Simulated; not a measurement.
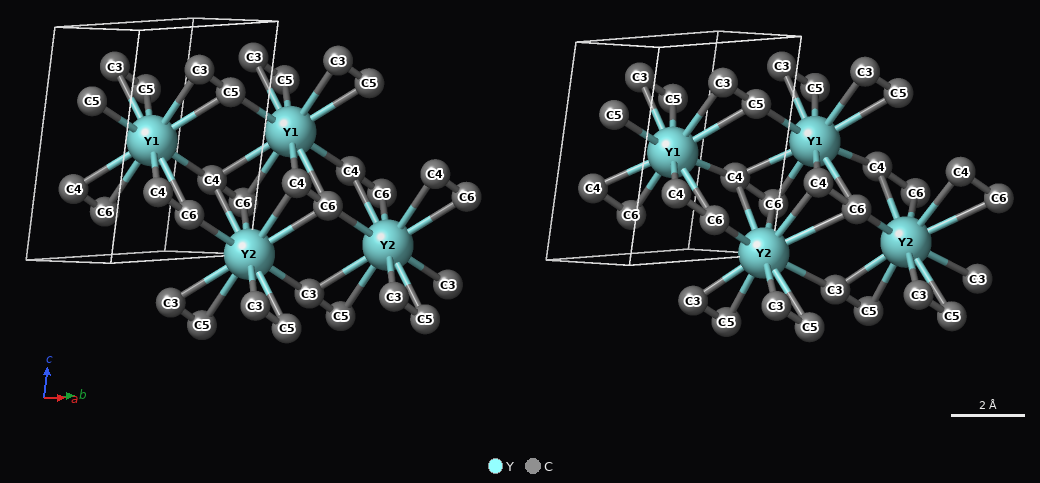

Two geometries of a crystal of YC2 (a generated structure, set up in P1) (coarse preliminary run), drawn at one scale. One is the start of a relaxation, the other its converged end. A ball-and-stick model of the cell of the calculation, repeated 1 × 2 × 1 with one cell outlined, seen from a free direction.

Computed with DFT PBE, scalar-relativistic, plane waves, PAW. (plane-wave cutoff 420 eV; k-point mesh 6 × 6 × 6; occupations gaussian; smearing width 0.2 eV; no spin polarisation; cell and atoms relaxed; force threshold 0.025 eV/Å; at most 60 steps)

### Which one is relaxed?

The left one is the relaxed one. The atom that moves furthest relative to the cell is Y2 (0.21 Å roughly along [2 3 −1]). By element the largest moves are Y 0.21 Å, C 0.18 Å. Cell: a 3.648 → 3.672 Å (+0.7 %), b 4.070 → 3.940 Å (−3.2 %), c 6.352 → 6.795 Å (+7.0 %), α 82.3° → 83.2°, β 75.2° → 74.4°, γ 64.4° → 62.2°. Volume +1.9 %. Some distances before and after: Y1–C6 2.458 → 2.730 Å, Y2–C6 2.183 → 2.447 Å, Y2–C6 (another image) 2.891 → 2.636 Å, Y2–C5 2.498 → 2.730 Å. Among the angles between lasting bonds that change: Y2–C6–Y2 114.6° → 101.5°, Y1–C4–Y2 93.7° → 106.5°, Y1–C4–Y1 113.6° → 101.5°. The space group (tolerance 0.01 Å) goes from P1 (No. 1) to C2/m (No. 12). After 7 accepted moves (9 points after the start) the energy has fallen by 231 meV per atom. The largest force component goes from 6.8 to 0.0081 eV/Å. Pressure: −0.94 GPa at the start and 0.04 GPa at the end. The SCF was repeated twice at an unchanged geometry on a basis and grid sized afresh for the cell, which shifted the energy by 1.5 meV per atom at most.

The PBE cell relaxation behind this (6 atoms in its input) took 7.7 min (wall time) on one thread of Intel Xeon at 2.5 GHz (Skylake/Cascade Lake), with a peak memory of 0.5 GiB. Command: `dft run input.yaml --threads 1 --pin off --max-ram 2560MiB --backend cpu --events-out ev --progress --plain --runs-dir out`. The host was shared, and the program was a development build.
